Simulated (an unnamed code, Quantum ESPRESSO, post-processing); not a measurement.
# Screening and band shifts of 2H-MoSSe, 1 layer, part 5 of 6

Wanted: polarisability and gap of 2H-MoSSe, 1 layer against a perpendicular field.

Quantum ESPRESSO 7.5; plane-wave DFT, LDA, GBRV ultrasoft pseudopotentials; geometry and cross-check by the unnamed code with PAW datasets.

So far. Step 11 (SCF with pw.x: field -0.2 V/Å): The dipole goes from -0.0363 to -0.0904 e Å, 0.2705 e Å per V/Å. Step 12 (Potential by pp.x): The slope in the vacuum is -0.200 eV/Å for an applied -0.20 V/Å, as it should be.

### 13. Band structure: field -0.2 V/Å

File f3.bands.in:

```
&control
  prefix = 'f3.bands'
  outdir = './out'
  pseudo_dir = './pseudo'
  calculation = 'bands'
  tefield = .true.
  dipfield = .true.
/
&system
  ibrav = 0
  nat = 3
  ntyp = 3
  ecutwfc = 40
  ecutrho = 200
  occupations = 'smearing'
  smearing = 'fd'
  degauss = 0.004
  edir = 3
  emaxpos = 0.97
  eopreg = 0.04
  eamp = -0.00388938
  nbnd = 19
/
&electrons
  conv_thr = 1e-07
  mixing_beta = 0.4
  electron_maxstep = 120
  mixing_mode = 'local-TF'
/
ATOMIC_SPECIES
  Se  78.9710  se_lda_v1.uspp.F.UPF
  Mo  95.9500  mo_lda_v1.uspp.F.UPF
  S   32.0600  s_lda_v1.4.uspp.F.UPF
CELL_PARAMETERS angstrom
  3.25131472857759 0.00000000000000 -0.00000000000000
  -1.62565736428879 2.81572115064670 0.00000000000000
  -0.00000000000000 -0.00000000000000 20.39307137820000
ATOMIC_POSITIONS crystal
  Se  0.333333333333 0.666666666667 0.421149316812
  Mo  0.000000000000 -0.000000000000 0.504701046526
  S   0.333333333333 0.666666666667 0.579636293161
K_POINTS crystal_b
4
  0.0000000000 0.0000000000 0.0000000000 14
  0.5000000000 0.0000000000 0.0000000000 14
  0.3333333333 0.3333333333 0.0000000000 14
  0.0000000000 0.0000000000 0.0000000000 1
```

The run is started by

```sh
> cp -r out/f3.save out/f3.bands.save
> cp out/f3.xml out/f3.bands.xml
> OMP_NUM_THREADS=1 mpirun -n 4 pw.x -nk 4 -in f3.bands.in > f3.bands.out
```

Numbers of over 12 decimals in the logs are rounded to 6 here.

Log:

```text
[banner, memory and clock lines left out]
Program PWSCF v.7.5 starts
[citation notice left out]

[...]
bravais-lattice index     =            0
     lattice parameter (alat)  =       6.1441  a.u.
     unit-cell volume          =    1259.8763 (a.u.)^3
     number of atoms/cell      =            3
     number of atomic types    =            3
     number of electrons       =        26.00
     number of Kohn-Sham states=           19
     kinetic-energy cutoff     =      40.0000  Ry
     charge density cutoff     =     200.0000  Ry
     Exchange-correlation=  SLA  PZ   NOGX NOGC
                           (   1   1   0   0   0   0   0)

[...]
PseudoPot. # 1 for Se read from file:
     ./pseudo/se_lda_v1.uspp.F.UPF
     Pseudo is Ultrasoft + core correction, Zval =  6.0
     Generated by new atomic code, or converted to UPF format
     Using radial grid of  877 points,  6 beta functions with:
                l(1) =   0
                l(2) =   0
                l(3) =   1
                l(4) =   1
                l(5) =   2
                l(6) =   2
     Q(r) pseudized with  8 coefficients,  rinner =    1.300   1.300   1.300
                                                       1.300   1.300

     PseudoPot. # 2 for Mo read from file:
     ./pseudo/mo_lda_v1.uspp.F.UPF
     Pseudo is Ultrasoft + core correction, Zval = 14.0
     Generated by new atomic code, or converted to UPF format
     Using radial grid of  889 points,  6 beta functions with:
                l(1) =   0
                l(2) =   0
                l(3) =   1
                l(4) =   1
                l(5) =   2
                l(6) =   2
     Q(r) pseudized with  6 coefficients,  rinner =    1.000   1.000   1.000
                                                       1.000   1.000

     PseudoPot. # 3 for S  read from file:
     ./pseudo/s_lda_v1.4.uspp.F.UPF
     Pseudo is Ultrasoft + core correction, Zval =  6.0
     Generated by new atomic code, or converted to UPF format
     Using radial grid of  907 points,  6 beta functions with:
                l(1) =   0
                l(2) =   0
                l(3) =   1
                l(4) =   1
                l(5) =   2
                l(6) =   2
     Q(r) pseudized with  8 coefficients,  rinner =    1.300   1.300   1.300
                                                       1.300   1.300

     atomic species   valence    mass     pseudopotential
     Se                6.00    78.97100     Se( 1.00)
     Mo               14.00    95.95000     Mo( 1.00)
     S                 6.00    32.06000     S ( 1.00)

     No symmetry found

[...]
number of k points=    43  Fermi-Dirac smearing, width (Ry)=  0.0040
[...]
Dense  grid:    60107 G-vectors     FFT dimensions: (  27,  27, 180)

     Smooth grid:    43295 G-vectors     FFT dimensions: (  25,  25, 160)

     The potential is recalculated from file :
     ./out/f3.bands.save/charge-density

     negative rho (up, down):  3.112E-03 0.000E+00

     Adding external electric field

     Computed dipole along edir(3) :
        Dipole               -0.1708 Ry au,         -0.4342 Debye
        Dipole field         -0.0017 Ry au,

        E field amplitude [Ha a.u.]: -3.8894E-03
        Potential amp.       -0.1617 Ry
        Total length         36.9958 bohr

     Starting wfcs are   21 randomized atomic wfcs

     Band Structure Calculation
     Davidson diagonalization with overlap

     ethr =  3.85E-10,  avg # of iterations = 70.8

     End of band structure calculation

          k = 0.0000 0.0000 0.0000 (  5405 PWs)   bands (ev):

   -61.7484 -35.9468 -35.7527 -35.7527 -15.2413 -13.9119  -6.5079  -3.5092
    -3.5092  -2.9303  -2.2526  -2.2526  -1.0746   1.7400   1.7400   2.0728
     2.0728   3.7868   4.1394

          k = 0.0357 0.0206 0.0000 (  5393 PWs)   bands (ev):

   -61.7481 -35.9461 -35.7566 -35.7536 -15.2234 -13.9029  -6.4861  -3.5627
    -3.4942  -2.9793  -2.2792  -2.2218  -1.0796   1.6999   1.7663   1.9837
     2.0518   3.8189   4.1878

[...]
```

Band numbers count within the set of bands kept for display. The electronic bands at the labelled points (eV, zero at the highest filled level of the SCF mesh; v1 is the highest filled band, c1 the lowest empty one):

```
point     v4     v3     v2     v1    c1    c2    c3    c4
    Γ  -1.86  -1.18  -1.18   0.00  2.81  2.81  3.15  3.15
    M  -2.94  -1.82  -0.72  -0.60  2.08  2.50  3.65  4.18
    K  -3.39  -2.85  -2.04   0.00  1.56  2.82  3.32  4.59
    Γ  -1.86  -1.18  -1.18   0.00  2.81  2.81  3.15  3.15
```

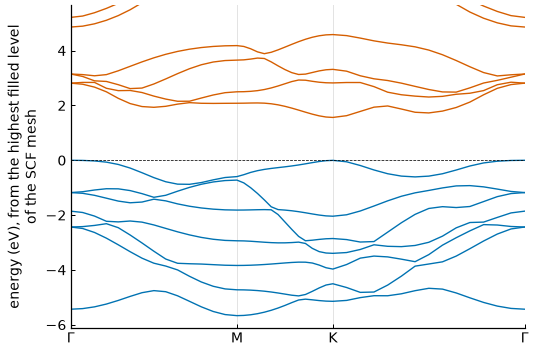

Electronic bands along the path; lines of filled and empty bands in two colours.

Upper empty bands that drop with the field can be states of the vacuum, held by the sawtooth; they depend on the cell's width.

Along this path the valence top lies at Γ and the conduction bottom at K. The valence levels at Γ and K lie only 0.00 eV apart, so strain, functional or spin-orbit coupling can change their order; in real monolayers of this family spin-orbit coupling lifts K.

### 14. Valence density

The density shows how far the electrons spill into the vacuum.

File f0.rho.in:

```
&inputpp
  prefix = 'f0'
  outdir = './out'
  filplot = 'f0.rho.dat'
  plot_num = 0
/
```

The run is started by

```sh
> OMP_NUM_THREADS=1 mpirun -n 4 pp.x -in f0.rho.in > f0.rho.out
```

Log:

```text
[banner, memory and clock lines left out]
Program POST-PROC v.7.5 starts

          URL

     ./out/f0.save/

     IMPORTANT: XC functional enforced from input :
     Exchange-correlation= PZ
                           (   1   1   0   0   0   0   0)
     Any further DFT definition will be discarded
     Please, verify this is what you really want

     negative rho (up, down):  3.114E-03 0.000E+00

     Adding external electric field

     Computed dipole along edir(3) :
        Dipole               -0.0686 Ry au,         -0.1743 Debye
        Dipole field         -0.0007 Ry au,

        Potential amp.        0.0506 Ry
        Total length         36.9958 bohr

     Calling punch_plot, plot_num =   0
     Writing data to file  f0.rho.dat
     Message from routine chdens:
     namelist plot not found or invalid, exiting
```

This step gave:

```
electrons by integration : 26.00 e
```

Mean over planes. Table of valence density, planar mean by z:

```
z (Å)  valence density, planar mean (e/Å³)
    4                               1.5e-6
    6                              0.00117
    8                                0.291
   10                                 1.09
   12                                0.399
   14                              0.00284
   16                               9.3e-6
```

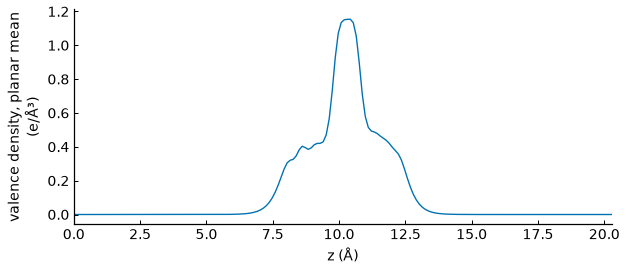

Valence density, planar mean, plotted against z.

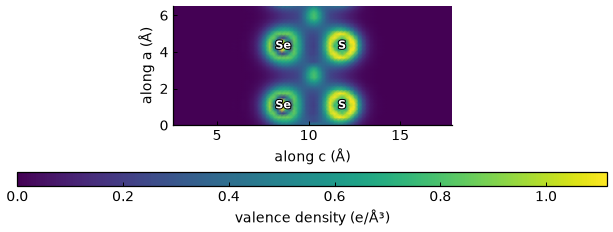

Valence density in the ca plane at fractional y = 0.667, with atoms of Se and S within 0.2 Å of it. It is the smooth field of the valence electrons, not physical close to the nuclei. The far vacuum is left out of the map.

The density integrates to 26.000 electrons, as the 26 of the input ask.

### 15. Valence density

File f2.rho.in:

```
&inputpp
  prefix = 'f2'
  outdir = './out'
  filplot = 'f2.rho.dat'
  plot_num = 0
/
```

The run is started by

```sh
> OMP_NUM_THREADS=1 mpirun -n 4 pp.x -in f2.rho.in > f2.rho.out
```

### 16. Charge moved by a field of 0.2 V/Å

Read from the output:

| Quantity | Value |
| --- | --- |
| largest charge moved across a plane | 0.001110 e/Å² |
| dipole step | -1.069 eV |

The planar mean by z:

```
z (Å)  planar mean (e/Å³)
    2              1.8e-8
    4              1.3e-6
    6              9.1e-5
    8              3.7e-4
   10             -3.9e-5
   12             -2.0e-4
   14             -1.4e-4
   16             -1.5e-6
   18             -1.6e-8
```

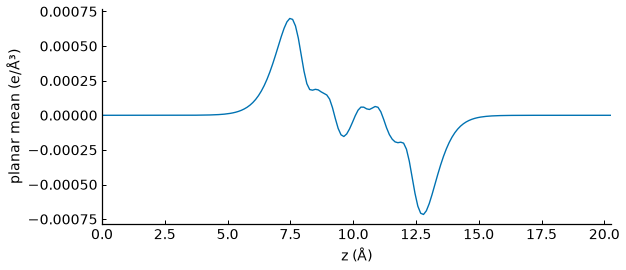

Planar mean, plotted against z.

Running integral, electrons below z against z:

```
z (Å)  running integral, electrons below z (e/Å²)
    3                                      7.9e-8
    4                                      6.6e-7
    5                                      5.7e-6
    6                                      4.9e-5
    7                                      3.2e-4
    8                                      9.1e-4
    9                                     0.00110
   10                                     0.00103
   11                                     0.00108
   12                                      9.5e-4
   13                                      4.0e-4
   14                                      5.7e-5
   15                                      5.8e-6
   16                                      5.7e-7
   17                                      5.5e-8
```

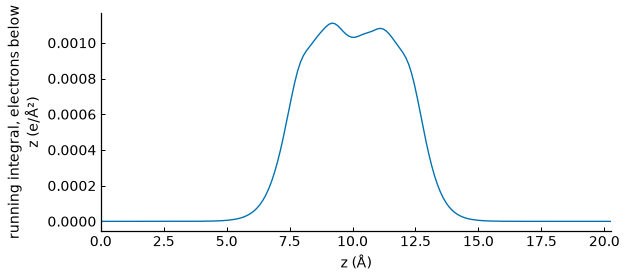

Running integral, electrons below z against z.

### 17. Polarisability from the dipole between 0 and 0.1 V/A

Numbers from this step:

```
change of slope in the vacuum : 0.10000 eV/Å
polarisability a cell         : 3.888 Å³
sheet polarisability 4πα/A    : 5.337 Å
```

The change of the potential energy, second field less first by z:

```
z (Å)  change of the potential energy, second field less first (eV)
    0                                                        -0.369
    2                                                        -0.545
    4                                                        -0.345
    6                                                        -0.147
    8                                                       -0.0129
   10                                                      -0.00132
   12                                                       0.00998
   14                                                         0.124
   16                                                         0.321
   18                                                         0.521
   20                                                         0.318
```

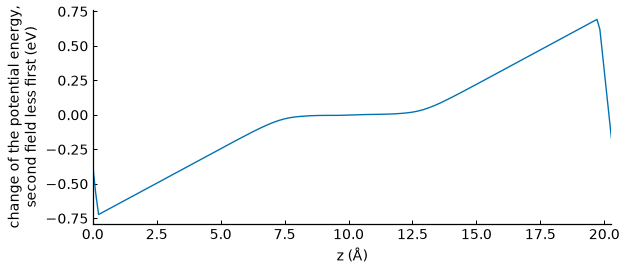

Change of the potential energy, second field less first against z.

### 18. Dipole against field

Table of dipole along the normal, dipole moment by applied field:

```
applied field (V/Å)  dipole along the normal, dipole moment (e·Å)
             -0.200                                       -0.0904
              0.000                                       -0.0363
              0.100                                      -0.00929
              0.200                                        0.0178
```

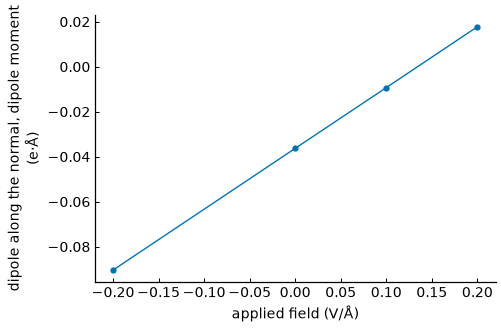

Dipole along the normal, dipole moment, plotted against applied field.

### 19. The same in the unnamed code: field 0.1 V/Å

As a check, the same structure is run in the unnamed code.

Level of this step: plane-wave DFT, PBE, unnamed-code PAW (unnamed code).

File input.yaml:

```yaml
crystal:
  lattice:
    - [3.2513147286, 0.0, 0.0]
    - [-1.6256573643, 2.8157211506, 0.0]
    - [0.0, 0.0, 20.3930713782]
  atoms:
    - { symbol: Se, position: [0.3333333333, 0.6666666667, 0.4211493168] }
    - { symbol: Mo, position: [0.0, 0.0, 0.5047010465] }
    - { symbol: S, position: [0.3333333333, 0.6666666667, 0.5796362932] }
kpoints:
  mp_grid: { grid: [12, 12, 1] }
hamiltonian:
  xc: pbe
scf:
  occupations: { method: fermi_dirac, width: 0.054 }
  convergence: { dr2_threshold: 1.0e-09 }
efield:
  axis: 3
  dipole_correction: true
  ramp_position: 0.97
  ramp_width: 0.04
  amplitude: 0.1
output:
  write_potential: true
  write_density: true
  volumetric_format: npy
```

The run is started by

```sh
> dft run input.yaml --threads 4 --pin off --max-ram 8192MiB --backend cpu --events-out ev --progress --plain --runs-dir out
```

Log:

```text
[...]
Crystal: 3 atoms, lattice volume = 186.694 Å³
Basis set: ecut = 420 eV, 3705 PW (Γ)
Bands: 22, of which v1, the nominal top of the filled ones, is band 18 counted from 1 (17 counted from 0)
Symmetry: 6 space group operations
[...]
k-points: 19 of 144 (time reversal used)
[...]
SCF iter   1: F=—  HF=-11330.778895 eV  |F-HF|=—  |Δ(HF+E_count)|=         —  Δρ=4.45e-2  dr2=5.81e0  ethr=3.10e-3  p=0.028 e·Å  D=2.74e-2 V/Å  ΔV_dip=-0.56 eV  dr2_dipole=4.65e-2  V_vac-E_F(+/−)=5.71/4.40 eV  ⟨swp⟩=9.6  Hψ=2427  notcnv=0
[...]
SCF iter  11: F=-11329.491864 eV  HF=-11329.491864 eV  |F-HF|=6.10e-9  |Δ(HF+E_count)|=   3.54e-8  Δρ=7.71e-7  dr2=4.32e-10  ethr=2.78e-12  p=-0.011 e·Å  D=-1.11e-2 V/Å  ΔV_dip=0.23 eV  dr2_dipole=1.17e-11  V_vac-E_F(+/−)=5.85/3.75 eV  ⟨swp⟩=3.0  Hψ=1644  notcnv=0
SCF 1 converged in 11 iterations: F = -11329.491864 eV  dr2 = 4.32e-10
[...]
WARN: The output density's exchange-correlation potential varies sharply where the density is thin. Do not read a vacuum level from v_tot or v_xc, or from such a field of the output density. On a cell that repeats whose density bears no net charge and no dipole along the vacuum's axis use v_es (v_loc + v_h of the components); under efield.dipole_correction with no amplitude use v_es + v_field, which holds any externa [...]
SCF converged after 11 iterations
Free energy (F): -11329.491864 eV
[...]
Internal energy: -11329.491864 eV  (E = F + TS)
E sigma→0 (E₀):  -11329.491864 eV
Entropy (-TS):   -0.000000 eV (-0.000 meV/atom)
Fermi energy:    0.318915 eV
Dipole field:    D = -0.011143 V/Å  (p = -0.011496 e·Å, saw-weighted, corrected)
Work function:   not extracted (applied field tilts the vacuum); planar V_es + V_field profile in the machine report
[...]
--- Band table (eV; the first three rows and the last of 19) ---
  k-point 0: bands = [... 14 lower, -2.3799, -1.6843, -1.6843, -0.4778, 2.3182, 2.3182, 2.6339, 2.6339]
  k-point 1: bands = [... 14 lower, -2.6019, -1.8176, -1.5914, -0.5145, 2.1308, 2.2655, 2.4089, 2.5691]
  k-point 2: bands = [... 14 lower, -2.7231, -2.0466, -1.6208, -0.7198, 1.6270, 2.0799, 2.1579, 2.8693]
  k-point 18: bands = [... 14 lower, -3.9338, -3.3555, -2.5735, -0.4979, 1.0690, 2.3515, 2.8105, 4.0990]
```

Elapsed: 2.7 s, on 4 threads; peak memory 0.45 GiB.

Numbers from this step:

* free energy: -11329.4919 eV
* Fermi energy: 0.3189 eV
* gap by band count: 1.547 eV
* dipole along the normal: -0.01150 e·Å

At 0.1 V/Å the unnamed code's dipole is -0.0115 e Å against -0.0093 from pw.x, under another functional.

### 20. Cross-check with the unnamed code: field -0.1 V/Å

input.yaml, as its differences from the input of step 19:

```diff
@@ -21,3 +21,3 @@
   ramp_width: 0.04
-  amplitude: 0.1
+  amplitude: -0.1
 output:
```

Log:

```text
[...]
Crystal: 3 atoms, lattice volume = 186.694 Å³
Basis set: ecut = 420 eV, 3705 PW (Γ)
Bands: 22, of which v1, the nominal top of the filled ones, is band 18 counted from 1 (17 counted from 0)
Symmetry: 6 space group operations
[...]
k-points: 19 of 144 (time reversal used)
[...]
--- Band table (eV; the first three rows and the last of 19) ---
  k-point 0: bands = [... 14 lower, -2.3864, -1.7027, -1.7027, -0.5130, 2.2909, 2.2909, 2.6211, 2.6211]
  k-point 1: bands = [... 14 lower, -2.6151, -1.8351, -1.6023, -0.5503, 2.1128, 2.2443, 2.3784, 2.5594]
  k-point 2: bands = [... 14 lower, -2.7509, -2.0612, -1.6272, -0.7541, 1.6219, 2.0443, 2.1369, 2.8500]
  k-point 18: bands = [... 14 lower, -3.9542, -3.3798, -2.5964, -0.5166, 1.0493, 2.3318, 2.7927, 4.0810]
[key lines of the parts left out:]
SCF converged after 12 iterations
Free energy (F): -11329.499561 eV
Fermi energy:    0.294675 eV
Dipole field:    D = -0.063450 V/Å  (p = -0.065464 e·Å, saw-weighted, corrected)
```

It took 2.8 s on 4 threads; peak memory 0.45 GiB; 10 s of CPU time.

Numbers from this step:

| Item | Value |
| --- | --- |
| free energy | -11329.4996 eV |
| Fermi energy | 0.2947 eV |
| gap by band count | 1.562 eV |
| dipole along the normal | -0.06546 e·Å |

### 21. Dipole against field, the unnamed code

Table of dipole along the normal, dipole moment by applied field:

```
applied field (V/Å)  dipole along the normal, dipole moment (e·Å)
            -0.1000                                       -0.0655
             0.0000                                       -0.0385
             0.1000                                       -0.0115
```

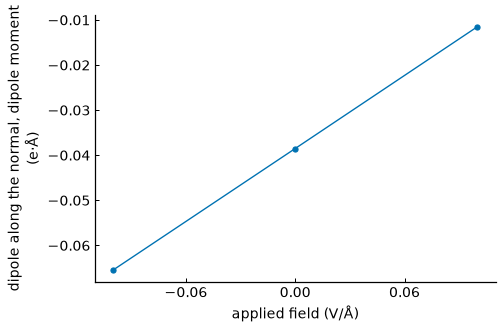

Dipole along the normal, dipole moment against applied field.

(Part 5 of 6 ends here.)

[Logs are printed without paths, hosts, clocks, repeated set-up lines and the standing remarks that a program may print on its own settings, such as how far it seeks lower states.]

[Hosts, paths, dates, database ids (printed as entryN), source tags and the programs' standing remarks are cut or masked in the printed files.]

[Maps of the electrostatic potential energy from the unnamed code leave out the sawtooth potential of an applied field or a dipole correction, so their vacuum need not be flat; planar profiles and work functions include it.]
